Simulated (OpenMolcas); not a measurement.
# Excited-state calculation, with input and output: C4H11N (part 1 of 4)

The run: excited-state calculation of C4H11N, SMILES CC(C)CN. Method and program: CASPT2/ANO-RCC-VDZP, DKH2 (OpenMolcas 26.06).

The geometry comes from this level: GFN2-xTB.

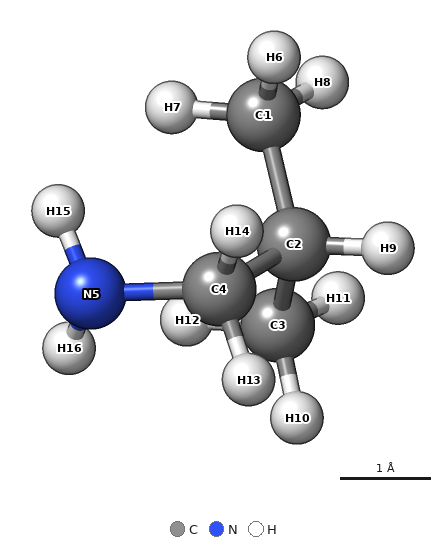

Fig. 1: The input geometry (ball-and-stick view, seen at a tilt; atoms are numbered from 1 in the order of the input). Bond lengths as drawn: C–C 1.53 to 1.55 Å, C–H 1.09 to 1.10 Å, C–N 1.45 Å and H–N 1.01 Å.

Input:
```
>>> EXPORT MOLCAS_PRINT=2

&GATEWAY
 COORD = struct.xyz
 BASIS = ANO-RCC-VDZP
 GROUP = NoSym
 RICD

&SEWARD

&RASSCF
 FILEORB = $CurrDir/step2.RasOrb
 SPIN = 1
 NACTEL = 4 0 0
 INACTIVE = 19
 RAS2 = 4
 CIROOT = 3 3 1
 ORBLISTING = Nothing

&CASPT2
 MULTISTATE = all
 IMAGINARY = 0.2

&RASSI
 NROFJOBIPHS = 1 all
 IPHNAMES
 JOBMIX
 EJOB
```

File struct.xyz:
```
16

C      0.535890     0.665130    -1.305640
C      0.419670    -0.455360    -0.273880
C     -0.913450    -1.186010    -0.424760
C      0.610140     0.079600     1.163140
N     -0.361540     1.045010     1.637700
H      1.480550     1.193380    -1.193590
H     -0.276620     1.381570    -1.195260
H      0.487240     0.258160    -2.313180
H      1.228550    -1.173200    -0.451020
H     -1.011000    -1.965840     0.327830
H     -0.983270    -1.646750    -1.407640
H     -1.749230    -0.496080    -0.319520
H      0.591480    -0.765350     1.858080
H      1.595180     0.550270     1.235220
H     -0.359590     1.868510     1.045980
H     -1.293990     0.646960     1.616540
```

Launch command:
```bash
export MOLCAS_MEM=1860
pymolcas step3.inp > step3.log
```

The program's output:
```
--- Start Module: gateway ---

                                              &GATEWAY

                       available to each process: 1.9 GB of memory, 1 thread

++    Symmetry information:
      ---------------------

                    Character Table for C1

                             E
                    a        1  x, y, xy, Rz, z, xz, Ry, yz, Rx, I
--

++    Basis set information:
      ----------------------

      Basis set label: C.ANO-RCC...3S2P1D.

      Electronic valence basis set:
      ------------------
      Associated Effective Charge   6.000000 au
      Associated Actual Charge      6.000000 au
      Nuclear Model: Point charge

      Shell  nPrim  nBasis  Cartesian Spherical Contaminant
         s      14       3        X
         p       9       2        X
         d       4       1                 X

      Basis set label: N.ANO-RCC...3S2P1D.

      Electronic valence basis set:
      ------------------
      Associated Effective Charge   7.000000 au
      Associated Actual Charge      7.000000 au
      Nuclear Model: Point charge

      Shell  nPrim  nBasis  Cartesian Spherical Contaminant
         s      14       3        X
         p       9       2        X
         d       4       1                 X

      Basis set label: H.ANO-RCC...2S1P.

      Electronic valence basis set:
      ------------------
      Associated Effective Charge   1.000000 au
      Associated Actual Charge      1.000000 au
      Nuclear Model: Point charge

      Shell  nPrim  nBasis  Cartesian Spherical Contaminant
         s       8       2        X
         p       4       1        X
--

++    Molecular structure info:
      -------------------------

                    ************************************************
                    **** Cartesian Coordinates / bohr, angstrom ****
                    ************************************************

     Center  Label                x              y              z                     x              y              z
        1      C1               1.012685       1.256914      -2.467302              0.535890       0.665130      -1.305640
        2      C2               0.793061      -0.860506      -0.517558              0.419670      -0.455360      -0.273880
        3      C3              -1.726170      -2.241234      -0.802680             -0.913450      -1.186010      -0.424760
        4      C4               1.152997       0.150422       2.198016              0.610140       0.079600       1.163140
        5      N5              -0.683212       1.974783       3.094804             -0.361540       1.045010       1.637700
        6      H6               2.797834       2.255161      -2.255558              1.480550       1.193380      -1.193590
        7      H7              -0.522736       2.610789      -2.258714             -0.276620       1.381570      -1.195260
        8      H8               0.920750       0.487852      -4.371277              0.487240       0.258160      -2.313180
        9      H9               2.321623      -2.217027      -0.852304              1.228550      -1.173200      -0.451020
       10      H10             -1.910513      -3.714899       0.619509             -1.011000      -1.965840       0.327830
       11      H11             -1.858111      -3.111906      -2.660054             -0.983270      -1.646750      -1.407640
       12      H12             -3.305566      -0.937455      -0.603805             -1.749230      -0.496080      -0.319520
       13      H13              1.117735      -1.446302       3.511262              0.591480      -0.765350       1.858080
       14      H14              3.014453       1.039860       2.334228              1.595180       0.550270       1.235220
       15      H15             -0.679527       3.530972       1.976616             -0.359590       1.868510       1.045980
       16      H16             -2.445287       1.222577       3.054818             -1.293990       0.646960       1.616540

                    *************************************************
                    **** InterNuclear Distances / bohr, angstrom ****
                    *************************************************

     Atom centers         bohr        angstrom
   15 H15       5 N5      1.916269        1.014046
   16 H16       5 N5      1.916330        1.014078
    8 H8        1 C1      2.055487        1.087717
   11 H11       3 C3      2.055558        1.087754
    6 H6        1 C1      2.056232        1.088111
   10 H10       3 C3      2.056281        1.088137
   12 H12       3 C3      2.057639        1.088856
    7 H7        1 C1      2.057670        1.088872
   14 H14       4 C4      2.067528        1.094088
   13 H13       4 C4      2.067701        1.094180
    9 H9        2 C2      2.070919        1.095883
    5 N5        4 C4      2.739377        1.449616
    2 C2        1 C1      2.886728        1.527591
    3 C3        2 C2      2.886907        1.527686
    4 C4        2 C2      2.919910        1.545150
   16 H16      15 H15     3.099857        1.640374
   12 H12      11 H11     3.324383        1.759188
    8 H8        7 H7      3.324671        1.759340
   11 H11      10 H10     3.334948        1.764779
    8 H8        6 H6      3.335130        1.764875
    7 H7        6 H6      3.339561        1.767219
   12 H12      10 H10     3.340189        1.767552
   14 H14      13 H13     3.341250        1.768113
   16 H16       4 C4      3.851139        2.037935
   15 H15       4 C4      3.851659        2.038210
   13 H13       5 N5      3.888530        2.057722
   14 H14       5 N5      3.889124        2.058036
    9 H9        4 C4      4.034223        2.134819
    9 H9        3 C3      4.048170        2.142199
    9 H9        1 C1      4.048431        2.142338
   14 H14       2 C2      4.083951        2.161134
   13 H13       2 C2      4.084111        2.161219
    8 H8        2 C2      4.084791        2.161578
   11 H11       2 C2      4.085072        2.161727
    6 H6        2 C2      4.092327        2.165566
   10 H10       2 C2      4.092652        2.165738
   12 H12       2 C2      4.100256        2.169762
    7 H7        2 C2      4.100345        2.169809
   16 H16      12 H12     4.334898        2.293929
   15 H15       7 H7      4.336973        2.295028
   15 H15      14 H14     4.469789        2.365311
   16 H16      13 H13     4.475085        2.368113
   13 H13       9 H9      4.591740        2.429844
   14 H14       9 H9      4.608829        2.438887
   11 H11       9 H9      4.641007        2.455915
    9 H9        8 H8      4.654243        2.462919
    9 H9        6 H6      4.711302        2.493114
   10 H10       9 H9      4.724493        2.500094
    3 C3        1 C1      4.744400        2.510628
   14 H14       6 H6      4.752895        2.515124
   13 H13      10 H10     4.762254        2.520076
    4 C4        1 C1      4.796791        2.538352
    4 C4        3 C3      4.797271        2.538606
   12 H12       7 H7      4.803426        2.541864
    5 N5        2 C2      4.823630        2.552555
   11 H11       8 H8      4.858869        2.571203
   10 H10       4 C4      5.178561        2.740376
   12 H12       1 C1      5.189910        2.746382
    6 H6        4 C4      5.193240        2.748144
   14 H14       1 C1      5.206618        2.755224
    7 H7        3 C3      5.206766        2.755302
    8 H8        3 C3      5.214305        2.759291
   13 H13       3 C3      5.227793        2.766429
   11 H11       1 C1      5.231177        2.768220
   16 H16       3 C3      5.234062        2.769746
   16 H16       2 C2      5.252428        2.779465
   15 H15       2 C2      5.260656        2.783819
   15 H15       1 C1      5.270989        2.789287
    7 H7        4 C4      5.359471        2.836110
   12 H12       4 C4      5.377031        2.845402
   12 H12       5 N5      5.388653        2.851553
    7 H7        5 N5      5.393553        2.854145
   15 H15      13 H13     5.509859        2.915692
   16 H16      14 H14     5.510118        2.915829
   16 H16      10 H10     5.531310        2.927043
   15 H15       6 H6      5.624147        2.976170
--

            Nuclear Potential Energy            196.10466039 au

--- Stop Module: gateway /rc=_RC_ALL_IS_WELL_ ---

--- Start Module: seward ---

                                              &SEWARD

                       available to each process: 1.9 GB of memory, 1 thread

               SEWARD will generate:
                  Multipole Moment integrals up to order  2
                  Kinetic Energy integrals
                  Nuclear Attraction integrals (point charge)
                  One-Electron Hamiltonian integrals
                  Velocity integrals
                  Relativistic Douglas-Kroll-Hess integrals:
                    - Parametrization         : EXP
                    - DKH order of Hamiltonian: 2
                    - DKH order of Properties : 0
                         - multipole moment operators
                         - electric potential operators
                         - contact operators
                  Orbital angular momentum around (  0.0639   0.0963   0.3112 )
                  Velocity quadrupole around (  0.0639   0.0963   0.3112 )
                  Atomic mean-field integrals
                  RI decomposed two-electron repulsion integrals stored Cholesky style
                   - acCD auxiliary basis
                   - CD Threshold:   1.00E-04

                   Integrals are discarded if absolute value <: 1.00E-14
                   Integral cutoff threshold is set to       <: 1.00E-16

            Nuclear Potential Energy            196.10466039 au

      Basis set specifications :
      Symmetry species         a
      Basis functions          125

--- Stop Module: seward /rc=_RC_ALL_IS_WELL_ ---
--- Module seward spent 4 seconds ---

--- Start Module: rasscf ---

                                              &RASSCF

                       available to each process: 1.9 GB of memory, 1 thread

      Header of the ONEINT file:
      --------------------------

      OrdInt status: non-squared

      Cartesian coordinates in angstrom:
      -----------------------------------------------------
      No.  Label        X            Y            Z
      -----------------------------------------------------
       1   C1         0.53589000   0.66513000  -1.30564000
       2   C2         0.41967000  -0.45536000  -0.27388000
       3   C3        -0.91345000  -1.18601000  -0.42476000
       4   C4         0.61014000   0.07960000   1.16314000
       5   N5        -0.36154000   1.04501000   1.63770000
       6   H6         1.48055000   1.19338000  -1.19359000
       7   H7        -0.27662000   1.38157000  -1.19526000
       8   H8         0.48724000   0.25816000  -2.31318000
       9   H9         1.22855000  -1.17320000  -0.45102000
      10   H10       -1.01100000  -1.96584000   0.32783000
      11   H11       -0.98327000  -1.64675000  -1.40764000
      12   H12       -1.74923000  -0.49608000  -0.31952000
      13   H13        0.59148000  -0.76535000   1.85808000
      14   H14        1.59518000   0.55027000   1.23522000
      15   H15       -0.35959000   1.86851000   1.04598000
      16   H16       -1.29399000   0.64696000   1.61654000
      -----------------------------------------------------
      Nuclear repulsion energy =  196.10466039

++    Wave function specifications:
      -----------------------------

      Number of closed shell electrons          38
      Number of electrons in active shells       4
      Max number of holes in RAS1 space          0
      Max nr of electrons in RAS3 space          0
      Number of inactive orbitals               19
      Number of active orbitals                  4
      Number of secondary orbitals             102
      Spin quantum number                      0.0
      State symmetry                             1
--

++    Orbital specifications:
      -----------------------

      Symmetry species                           1
                                                 a
      Frozen orbitals                            0
      Inactive orbitals                         19
      Active orbitals                            4
      RAS1 orbitals                              0
      RAS2 orbitals                              4
      RAS3 orbitals                              0
      Secondary orbitals                       102
      Deleted orbitals                           0
      Number of basis functions                125
--

++    CI expansion specifications:
      ----------------------------

      Number of CSFs                            20
      Number of spin combinations               21
      Number of determinants                    36
      Number of root(s) required                 3
      Root chosen for geometry opt.              3
      CI roots used                              1     2     3
      weights                                0.333 0.333 0.333
      highest root included in the CI            3
      max. size of the explicit Hamiltonian     20
--

++    Optimization specifications:
      ----------------------------

      RASSCF algorithm: LK RI/DF
      Maximum number of macro iterations       200
      Maximum number of SX iterations          100
      Threshold for RASSCF energy            1.000E-08
      Threshold for max MO rotation          1.000E-01
      Threshold for max BLB element          1.000E-04
      Level shift parameter                  5.000E-01
      Make Quasi-Newton update
--

      The MO-coefficients are taken from the file:
      step2.RasOrb
      Title: RASSCF average (pseudo-natural) orbitals

      Total molecular charge    0.00

      ************************************************************************************************************************
      *                                            Wave function control section                                             *
      ************************************************************************************************************************

                                         RASSCF iterations: Energy and convergence statistics
                                         ----------------------------------------------------

          iter iter root      energy       change     param      element    value   shift minimum  type update hh:mm:ss
 Nr of preliminary CI iterations:   1
        1   1    4    0  -212.31019542    0.00E+00   7.42E-05   22  28 1 -3.27E-06   0.36   0.00    SX    NO    0:00:00
        2   1    4    0  -212.31019542   -9.96E-10   5.18E-05   22  28 1 -2.86E-06   0.36   0.00    SX    NO    0:00:00
        3   1    4    0  -212.31019542   -5.22E-10   4.16E-05   22  28 1 -2.52E-06   0.36   0.00    SX    NO    0:00:00
        4   1    4    0  -212.31019542   -3.53E-10  -3.58E-05   22  28 1 -2.23E-06   0.36   0.00    SX    NO    0:00:00
      Convergence after  4 iterations
        5   1    4    0  -212.31019542   -2.61E-10  -3.58E-05   22  28 1 -1.98E-06   0.36   0.00    SX    NO    0:00:00

      ************************************************************************************************************************
                                                      Wave function printout:
                       occupation of active orbitals, and spin coupling of open shells (u,d: Spin up or down)
      ************************************************************************************************************************

      Note: transformation to natural orbitals
      has been made, which may change the order of the CSFs.

      printout of CI-coefficients larger than  0.05 for root  1
      energy=    -212.459717
      conf/sym  1111     Coeff  Weight
             1  2200  -0.99503 0.99009
             5  u20d  -0.09081 0.00825

      printout of CI-coefficients larger than  0.05 for root  2
      energy=    -212.261966
      conf/sym  1111     Coeff  Weight
             2  2ud0   0.84285 0.71039
             3  2u0d   0.53365 0.28478

      printout of CI-coefficients larger than  0.05 for root  3
      energy=    -212.208904
      conf/sym  1111     Coeff  Weight
             2  2ud0  -0.53540 0.28666
             3  2u0d   0.84249 0.70979
            11  ud02  -0.05494 0.00302

      Natural orbitals and occupation numbers for root  1
      sym 1:   1.997629   1.999796   0.000139   0.002435

      Natural orbitals and occupation numbers for root  2
      sym 1:   1.998506   1.026015   0.973715   0.001764

      Natural orbitals and occupation numbers for root  3
      sym 1:   1.999032   1.000052   0.001194   0.999722
```

Timing: the OpenMolcas run behind this (16 atoms in its input) took 17 s of wall time on one thread of Arm Neoverse V2. The host was shared with other jobs, which can slow a run.
